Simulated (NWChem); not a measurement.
# C$_{2}$H$_{4}$CuFS: single-point calculation

- system: C$_{2}$H$_{4}$CuFS
- method: PBE/6-31G*, RKS, dispersion D3(0) (NWChem 7.3.0)

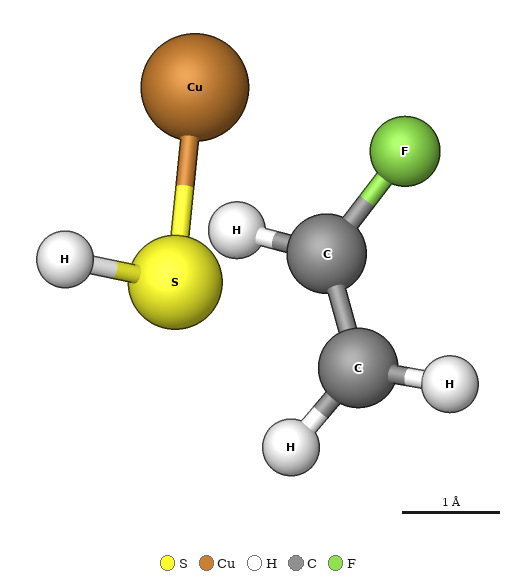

**Figure 1.** The structure as given in the input (ball-and-stick view, seen at a tilt). Sticks mark near contacts. Bond lengths as drawn: Cu–S 2.12 Å, C–C 1.32 Å, C–F 1.34 Å, C–H 1.08 Å and H–S 1.35 Å.

## Input
```
start work
memory stack 880 mb heap 220 mb global 1100 mb

geometry units bohr noautosym nocenter noautoz
  S   -0.96054779   1.11890684  -0.42683244
  Cu   2.48139937   0.18538213   1.38711567
  H   -1.52085159  -1.30428897  -0.96030212
  C   -0.97018539   6.22158311   2.13376536
  C    0.63133860   5.04379241   3.62940799
  F    3.12698651   5.39943887   3.48380460
  H   -0.33098553   7.54121666   0.70792920
  H   -2.97106521   5.86253515   2.33384956
  H    0.13224303   3.70136877   5.09487171
end

basis "ao basis" spherical bse
  * library 6-31G*
end

dft
  xc xpbe96 cpbe96
  disp vdw 3
  grid fine
  convergence energy 1e-08
  iterations 100
  mulliken
  print low
end

task dft
```

Launch command:
```bash
nwchem work.nw > work.out
```

## The program's output
```
Northwest Computational Chemistry Package (NWChem) 7.3.0
             --------------------------------------------------------

           Job information
           ---------------

    nwchem branch   = 7.3.0
    use scalapack   = T
    input           = work.nw
    prefix          = work.
    data base       = ./work.db
    status          = startup
    nproc           =        1

           Memory information
           ------------------

    heap     =     28835838 doubles =      220.0 Mbytes
    stack    =    115343355 doubles =      880.0 Mbytes
    global   =    144179200 doubles =     1100.0 Mbytes (distinct from heap & stack)
    total    =    288358393 doubles =     2200.0 Mbytes
    verify   = yes
    hardfail = no

           Directory information
           ---------------------

  0 permanent = .
  0 scratch   = .

                                NWChem Input Module
                                -------------------

                             Geometry "geometry" -> ""
                             -------------------------

 Output coordinates in a.u. (scale by  1.000000000 to convert to a.u.)

  No.       Tag          Charge          X              Y              Z
 ---- ---------------- ---------- -------------- -------------- --------------
    1 S                   16.0000    -0.96054779     1.11890684    -0.42683244
    2 Cu                  29.0000     2.48139937     0.18538213     1.38711567
    3 H                    1.0000    -1.52085159    -1.30428897    -0.96030212
    4 C                    6.0000    -0.97018539     6.22158311     2.13376536
    5 C                    6.0000     0.63133860     5.04379241     3.62940799
    6 F                    9.0000     3.12698651     5.39943887     3.48380460
    7 H                    1.0000    -0.33098553     7.54121666     0.70792920
    8 H                    1.0000    -2.97106521     5.86253515     2.33384956
    9 H                    1.0000     0.13224303     3.70136877     5.09487171

      Atomic Mass
      -----------

      S                 31.972070
      Cu                62.929800
      H                  1.007825
      C                 12.000000
      F                 18.998400

 Effective nuclear repulsion energy (a.u.)     374.2878185686

            Nuclear Dipole moment (a.u.)
            ----------------------------
        X                 Y               Z
 ---------------- ---------------- ----------------
    78.0109556400   155.2666257700   106.5066652400

            XYZ format geometry
            -------------------
     9
 geometry
 S                    -0.50830004     0.59210004    -0.22587002
 Cu                    1.31310009     0.09810001     0.73403005
 H                    -0.80480006    -0.69020005    -0.50817003
 C                    -0.51340004     3.29232023     1.12914008
 C                     0.33409002     2.66906019     1.92060014
 F                     1.65473012     2.85726021     1.84355013
 H                    -0.17515001     3.99064029     0.37462003
 H                    -1.57222011     3.10232022     1.23502009
 H                     0.06998000     1.95868014     2.69609020

 ==============================================================================
                                internuclear distances
 ------------------------------------------------------------------------------
       center one      |      center two      | atomic units |       a.u.
 ------------------------------------------------------------------------------
    2 Cu               |   1 S                |     4.00111  |     4.00111
    3 H                |   1 S                |     2.54370  |     2.54370
    5 C                |   4 C                |     2.48777  |     2.48777
    6 F                |   5 C                |     2.52506  |     2.52506
    7 H                |   4 C                |     2.04524  |     2.04524
    8 H                |   4 C                |     2.04266  |     2.04266
    9 H                |   5 C                |     2.04909  |     2.04909
 ------------------------------------------------------------------------------
                         number of included internuclear distances:          7
 ==============================================================================

 ==============================================================================
                                 internuclear angles
 ------------------------------------------------------------------------------
        center 1       |       center 2       |       center 3       |  degrees
 ------------------------------------------------------------------------------
    2 Cu               |   1 S                |   3 H                |    93.57
    5 C                |   4 C                |   7 H                |   121.56
    5 C                |   4 C                |   8 H                |   119.24
    7 H                |   4 C                |   8 H                |   119.20
    4 C                |   5 C                |   6 F                |   122.34
    4 C                |   5 C                |   9 H                |   125.68
    6 F                |   5 C                |   9 H                |   111.98
 ------------------------------------------------------------------------------
                            number of included internuclear angles:          7
 ==============================================================================

 Summary of "ao basis" -> "" (spherical)
 ------------------------------------------------------------------------------
       Tag                 Description            Shells   Functions and Types
 ---------------- ------------------------------  ------  ---------------------
 *                           6-31G*                   on all atoms

  pbe96 is a nonlocal functional; adding pw91lda local functional.

                                 NWChem DFT Module
                                 -----------------

                      Basis "ao basis" -> "ao basis" (spherical)
                      -----
  [basis functions not shown]

 Summary of "ao basis" -> "ao basis" (spherical)
 ------------------------------------------------------------------------------
       Tag                 Description            Shells   Functions and Types
 ---------------- ------------------------------  ------  ---------------------
 S                           6-31G*                  8       18   4s3p1d
 Cu                          6-31G*                 12       34   5s4p2d1f
 H                           6-31G*                  2        2   2s
 C                           6-31G*                  6       14   3s2p1d
 F                           6-31G*                  6       14   3s2p1d

  Caching 1-el integrals
   Time after variat. SCF:      1.0

     ---------------------------------------------
      Total Density - Mulliken Population Analysis
     ---------------------------------------------

    Atom       Charge   Shell Charges
 -----------   ------   -------------------------------------------------------
    1 S   16    16.53   2.00  2.00  5.98  1.33  3.06  0.53  1.59  0.03
    2 Cu  29    28.78   2.00  2.00  6.00  2.00  6.00  0.48  0.12  0.21  0.03  6.70  3.25  0.00
    3 H    1     0.76   0.40  0.36
    4 C    6     6.66   2.00  0.74  2.07  0.63  1.20  0.03
    5 C    6     5.55   2.00  0.70  1.61  0.50  0.68  0.07
    6 F    9     9.43   2.00  0.94  3.38  1.00  2.09  0.01
    7 H    1     0.76   0.46  0.30
    8 H    1     0.75   0.45  0.29
    9 H    1     0.80   0.47  0.33
   Time prior to 1st pass:      1.0

           Memory utilization after 1st SCF pass:
           Heap Space remaining (MW):        0.00                 625
          Stack Space remaining (MW):      115.34           115342580

   convergence    iter        energy       DeltaE   RMS-Dens  Diis-err    time
 ---------------- ----- ----------------- --------- --------- ---------  ------
 d= 0,ls=0.0,diis     1  -2215.9180297809 -2.59D+03  1.08D-01  2.70D+00     4.2
 d= 0,ls=0.0,diis     2  -2183.0487948268  3.29D+01  1.06D-01  9.31D+01     7.1
 d= 0,ls=0.0,diis     3  -2215.9118444071 -3.29D+01  1.50D-02  1.81D+00    10.0
 d= 0,ls=0.0,diis     4  -2216.0149683525 -1.03D-01  1.03D-02  8.94D-01    12.9
 d= 0,ls=0.0,diis     5  -2216.1153440845 -1.00D-01  4.60D-03  2.70D-01    15.8
  Resetting Diis
 d= 0,ls=0.0,diis     6  -2216.1465405217 -3.12D-02  1.28D-03  3.66D-02    18.7
 d= 0,ls=0.0,diis     7  -2216.1500209129 -3.48D-03  2.18D-03  3.21D-03    21.9
 d= 0,ls=0.0,diis     8  -2216.1450763682  4.94D-03  2.00D-03  7.31D-02    25.0
 d= 0,ls=0.0,diis     9  -2216.1501557723 -5.08D-03  2.88D-04  1.29D-03    28.1
 d= 0,ls=0.0,diis    10  -2216.1502754385 -1.20D-04  6.77D-05  7.07D-05    31.2
 d= 0,ls=0.0,diis    11  -2216.1502844925 -9.05D-06  1.95D-05  3.13D-06    34.3
 d= 0,ls=0.0,diis    12  -2216.1502848886 -3.96D-07  8.54D-06  6.33D-07    37.4
 d= 0,ls=0.0,diis    13  -2216.1502849862 -9.76D-08  2.22D-06  8.47D-08    40.5
 d= 0,ls=0.0,diis    14  -2216.1502849948 -8.63D-09  9.76D-07  1.30D-08    43.7

         Total DFT energy =    -2216.150284994847
      One electron energy =    -3828.333358563442
           Coulomb energy =     1353.032330076659
    Exchange-Corr. energy =     -115.132796464950
 Nuclear repulsion energy =      374.287818568628

    Dispersion correction =       -0.004278611742

 Numeric. integr. density =       70.000001664783

     Total iterative time =     42.7s

     ---------------------------------------------
      Total Density - Mulliken Population Analysis
     ---------------------------------------------

    Atom       Charge   Shell Charges
 -----------   ------   -------------------------------------------------------
    1 S   16    16.32   2.00  2.00  5.97  1.37  3.04  0.48  1.42  0.05
    2 Cu  29    28.81   2.00  2.00  6.00  2.00  5.99  0.61  0.18  0.43  0.10  6.20  3.30  0.00
    3 H    1     0.92   0.50  0.41
    4 C    6     6.38   2.00  0.68  2.10  0.59  0.98  0.03
    5 C    6     5.86   2.00  0.69  1.99  0.44  0.68  0.07
    6 F    9     9.25   2.00  0.93  3.30  1.03  1.97  0.02
    7 H    1     0.83   0.52  0.31
    8 H    1     0.82   0.52  0.30
    9 H    1     0.83   0.53  0.30

     -------------------------------------------
      Total Density - Lowdin Population Analysis
     -------------------------------------------

    Atom       Charge   Shell Charges
 -----------   ------   -------------------------------------------------------
    1 S   16    16.22   2.00  1.99  5.89  1.11  2.78  0.57  1.82  0.05
    2 Cu  29    28.96   2.00  2.00  5.99  1.98  5.96  0.53  0.27  0.41  0.28  6.07  3.47  0.01
    3 H    1     0.89   0.48  0.40
    4 C    6     6.31   1.99  0.56  1.91  0.44  1.36  0.06
    5 C    6     6.01   1.99  0.54  1.78  0.40  1.14  0.17
    6 F    9     9.06   1.99  0.92  3.17  0.81  2.13  0.04
    7 H    1     0.85   0.48  0.36
    8 H    1     0.84   0.48  0.36
    9 H    1     0.86   0.50  0.36

 Task  times  cpu:       43.6s     wall:       43.6s
 Total times  cpu:       43.7s     wall:       43.7s
```

## Summary

- outcome: converged
- total energy: −2216.150285 hartree
- dispersion energy: −0.004279 hartree
- hardware: 1 thread of Intel Xeon (Sapphire Rapids), 16 GiB of memory available, shared host
- wall time: 45 s
- peak memory: 0.12 GiB
